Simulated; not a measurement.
# C8H18N4Si (Si(amdMe)2): what the fields show

The calculation's input:

```
crystal:
  periodic: [false, false, false]
  atoms:
    - {symbol: Si, position_ang: [-0.731510, -0.956154, -0.000564]}
    - {symbol: N, position_ang: [-0.278802, -0.421994, 1.992373]}
    - {symbol: C, position_ang: [-0.864266, -0.434200, 3.305897]}
    - {symbol: C, position_ang: [0.991145, -0.711505, 1.731667]}
    - {symbol: C, position_ang: [2.091617, -0.933869, 2.729487]}
    - {symbol: N, position_ang: [1.123483, -0.899123, 0.403936]}
    - {symbol: C, position_ang: [2.343208, -1.173730, -0.302481]}
    - {symbol: H, position_ang: [-0.662965, -1.365769, 3.886655]}
    - {symbol: H, position_ang: [-1.965966, -0.346976, 3.213401]}
    - {symbol: H, position_ang: [-0.522699, 0.423673, 3.932153]}
    - {symbol: H, position_ang: [2.246458, -2.021247, 2.903660]}
    - {symbol: H, position_ang: [1.859321, -0.461945, 3.702282]}
    - {symbol: H, position_ang: [3.051835, -0.524083, 2.358387]}
    - {symbol: H, position_ang: [2.107466, -1.306557, -1.375318]}
    - {symbol: H, position_ang: [2.859157, -2.097787, 0.049538]}
    - {symbol: H, position_ang: [3.075242, -0.335824, -0.230775]}
    - {symbol: N, position_ang: [-0.332940, -0.377473, -1.992637]}
    - {symbol: C, position_ang: [-0.186839, -0.943086, -3.306704]}
    - {symbol: C, position_ang: [-0.945140, 0.771996, -1.731380]}
    - {symbol: C, position_ang: [-1.447581, 1.776106, -2.729127]}
    - {symbol: N, position_ang: [-1.161788, 0.849442, -0.403664]}
    - {symbol: C, position_ang: [-1.749894, 1.952533, 0.303133]}
    - {symbol: H, position_ang: [-1.132182, -0.971977, -3.899202]}
    - {symbol: H, position_ang: [0.164570, -1.990883, -3.214009]}
    - {symbol: H, position_ang: [0.569918, -0.400800, -3.921712]}
    - {symbol: H, position_ang: [-2.534833, 1.632372, -2.913485]}
    - {symbol: H, position_ang: [-0.922178, 1.683780, -3.697910]}
    - {symbol: H, position_ang: [-1.315306, 2.809645, -2.352591]}
    - {symbol: H, position_ang: [-1.809797, 1.691784, 1.376738]}
    - {symbol: H, position_ang: [-2.779959, 2.201719, -0.044628]}
    - {symbol: H, position_ang: [-1.138796, 2.881931, 0.226889]}
basis:
  gaussian: {orbitals: def2-TZVP, fitting: {mean_field: def2-universal-jkfit}, initial_orbitals: start.molden}
hamiltonian: {xc: pbe0, dispersion: d4}
scf: {omitted_lower_state_checks: [starts]}
output: {orbitals: {seedname: orbitals}}
```

Launched as:

```sh
dft run in.yaml --threads 2 --pin off --events-out ev --progress --plain --max-ram 32768MiB --backend cuda --devices 0, --max-vram 18GiB
```

Geometry: PBE-D4/def2-SVP.

Method: RKS PBE0-D4/def2-TZVP.

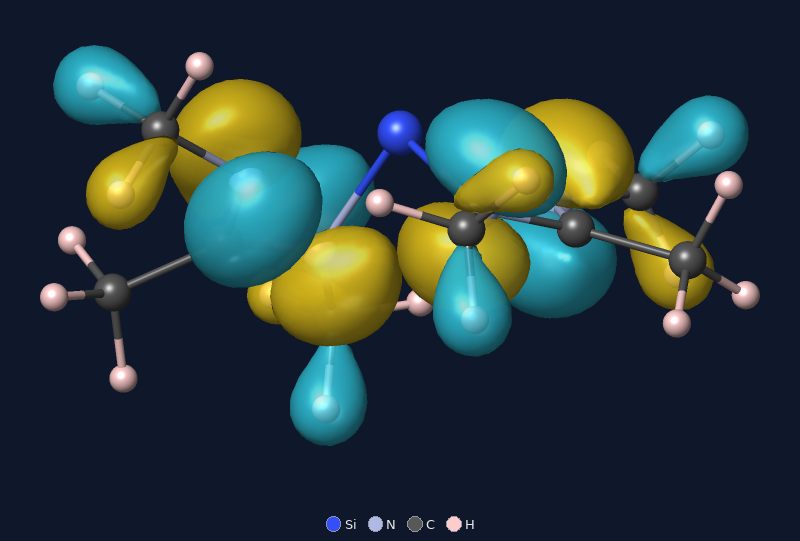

Figure 1. The HOMO−1 at ±0.1 Å⁻³ᐟ² (yellow and cyan are the two phases), seen from one side.

What is the character of this orbital?

It lies mainly on N2 (about 15 %), N17 (about 15 %), N21 (about 15 %) and N6 (about 15 %). Its energy is −5.82 eV.

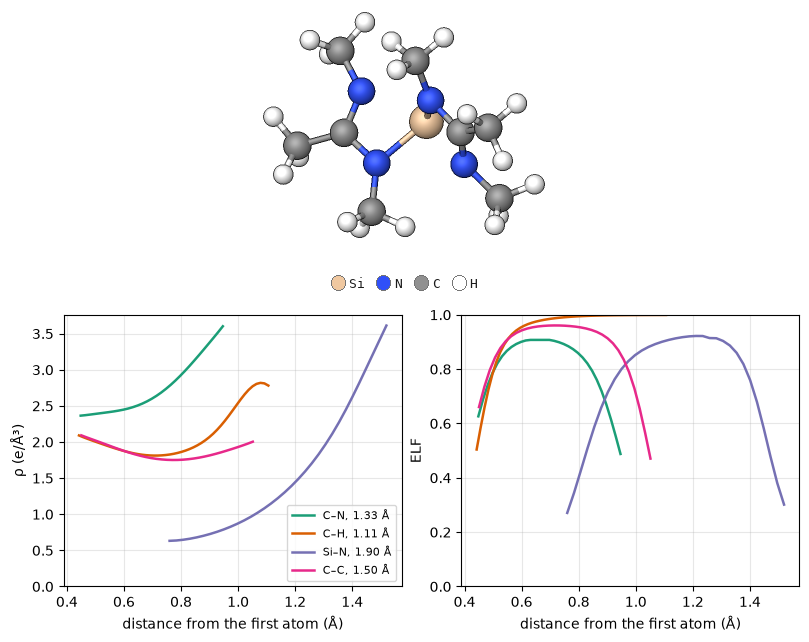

Figure 2. Total electron density and ELF along straight lines between neighbouring atoms. The curves leave out the atomic cores. The structure is drawn too.

What kind of bonding do the profiles show?

C–N (1.33 Å): ρ is about 2.5 e/Å³ halfway; the ELF peaks at about 0.90 between the atoms (localised, covalent bonding).
C–H (1.11 Å): ρ is about 1.9 e/Å³ halfway; the ELF climbs to about 1 towards the hydrogen, as it does in any bond to H: an ordinary covalent bond to hydrogen.
Si–N (1.90 Å): the density is about 0.79 e/Å³ at the midpoint; the ELF peaks at about 0.90 between the atoms; a polar covalent bond.
C–C (1.50 Å): ρ at the midpoint is about 1.8 e/Å³; the ELF peaks at about 0.95 between the atoms, as expected for a covalent bond.

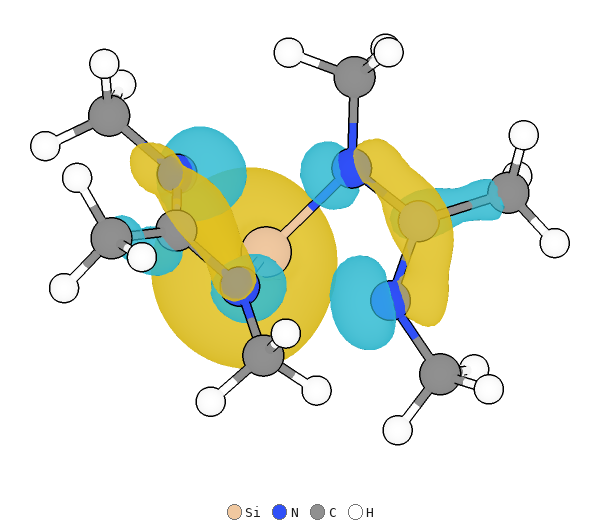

Figure 3. The HOMO at ±0.1 Å⁻³ᐟ² (yellow and cyan are the two phases), seen at a tilt.

Describe this orbital and give its energy.

It lies mainly on Si1 (about 65 %), N2 (about 5 %) and N17 (about 5 %). Its energy is −4.63 eV.

The PBE0-D4/def2-TZVP single point behind this (31 atoms in its input) needed 6.5 s of wall time on one NVIDIA H100 GPU, with 2 threads of AMD EPYC 7R13. The host and GPU were shared, so the time is rough. The program was a development build.
